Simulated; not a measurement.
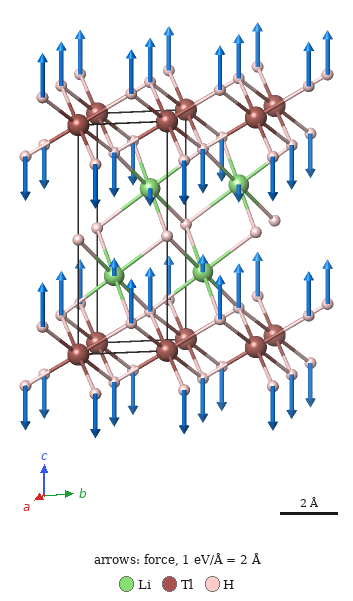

Starting geometry of crystalline Li2TlH3 (built on the K2NaCl3-164 type type) with the computed forces as blue arrows. The picture is a ball-and-stick view of the cell of the calculation, repeated 1 × 2 × 1 with one cell outlined, seen slightly off an axis.

These are results of DFT, PBEsol, plane waves, PAW, not measurements. (plane-wave cutoff 420 eV; k-point mesh 9 × 9 × 4; occupations fermi dirac; smearing width 0.03 eV; no spin polarisation; cell and atoms relaxed; force threshold 0.01 eV/Å; at most 120 steps)

Question: Is this structure relaxed? If not, where do the atoms go?

Answer: It isn't relaxed: the largest force vector, on H atoms, is 0.80 eV/Å. The atoms end up moving mostly along the starting forces (cosine between the two patterns 1.00). The largest moves relative to the cell, 0.83 Å, are those of H atoms. Largest moves by element: H 0.83 Å, Li 0.35 Å. Tl stays in place. The drawn cell changes as follows: a = b 3.308 → 3.143 Å (−5.0 %), c 8.181 → 8.258 Å (+0.9 %); the volume changes by −8.9 %. Some distances before and after: H–Tl 2.240 → 2.708 Å, H–Li 2.402 → 2.070 Å, H–Li 2.407 → 2.135 Å. The space group stays P-3m1 (No. 164). Over 8 accepted moves (9 points after the start) the energy falls by 1.095 eV per cell of the calculation. The largest force component goes from 0.8 to 0.0042 eV/Å. Pressure: 1.70 GPa at the start and −0.03 GPa at the end. At 1 point the geometry stayed and the basis and grid were re-selected for the new cell (energy shift of 2.5 meV per cell of the calculation at most each time).

Time and hardware: the PBEsol relaxation behind this (6 atoms in its input) needed 10 s (wall time) on 2 threads of AMD EPYC 7R13 (Zen 3), with a peak memory of 0.61 GiB. Launch command: `dft run input.yaml --threads 2 --pin off --max-ram 20275MiB --backend cpu --events-out ev --progress --plain --runs-dir out`. The host was shared, and the program was a development build.
